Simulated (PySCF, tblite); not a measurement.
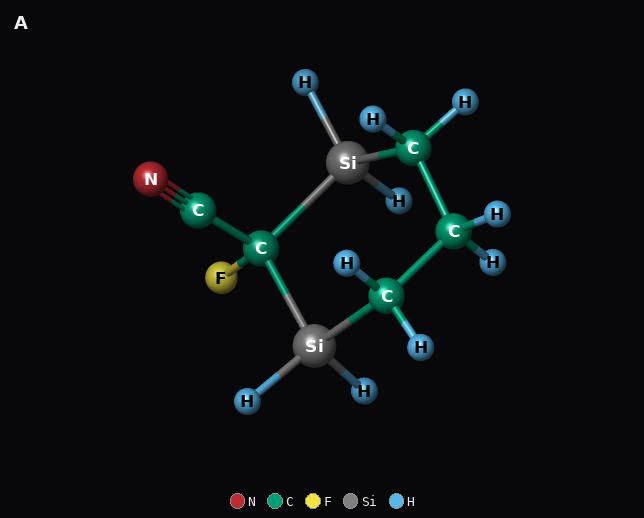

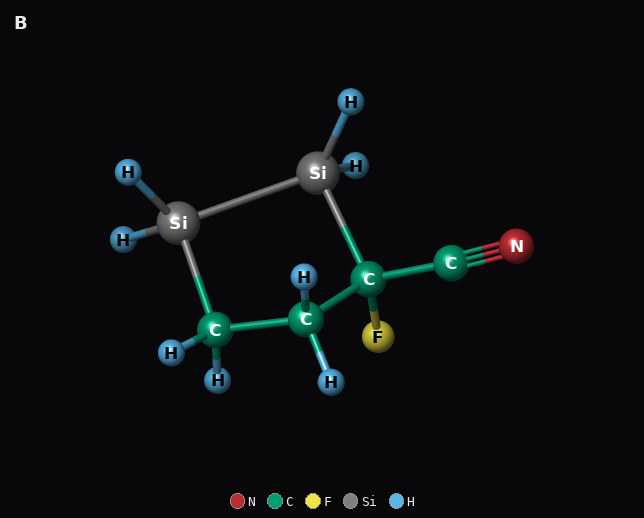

Two related species, optimised with GFN2-xTB; properties computed with PySCF 2.14.0. Both: charge 0, singlet.

Question: What are A and B?

Answer: A is C5H10FNSi2 (N#CC1(F)[SiH2]CCC[SiH2]1), B is C4H8FNSi2 (N#C[C@@]1(F)CC[SiH2][SiH2]1).

Compare them. With PBE0/pcSseg-1: dipole moment (D), HOMO–LUMO gap (eV), HOMO energy (Kohn–Sham orbital) (eV), shielding of N (ppm), Hirshfeld charge of N (e), IAO charge of N (e). With GFN2-xTB: mean N–C length (Å).

| quantity | A | B |
| --- | --- | --- |
| dipole moment (D) | 4.60 | 4.35 |
| HOMO–LUMO gap (eV) | 7.39 | 7.50 |
| HOMO energy (Kohn–Sham orbital) (eV) | −8.13 | −8.26 |
| shielding of N (ppm) | −60.8 | −51.6 |
| Hirshfeld charge of N (e) | −0.22 | −0.21 |
| IAO charge of N (e) | −0.24 | −0.23 |
| mean N–C length (Å) | 1.147 | 1.145 |

Each is one conformer, and GFN2-xTB frequency runs at these geometries show minima.

The geometry is semi-empirical. Around Si such bond lengths and angles can be off by a tenth of an ångström or more and by several degrees, and values that hang on the shape move with them.

Wall times with 16 to 19 atoms in the input: PBE0/pcSseg-1 NMR shielding in PySCF (2 runs), 91 s to 2.3 min each. They ran on one thread of Intel Xeon at 2.5 GHz. The hosts were shared, so the times are rough.
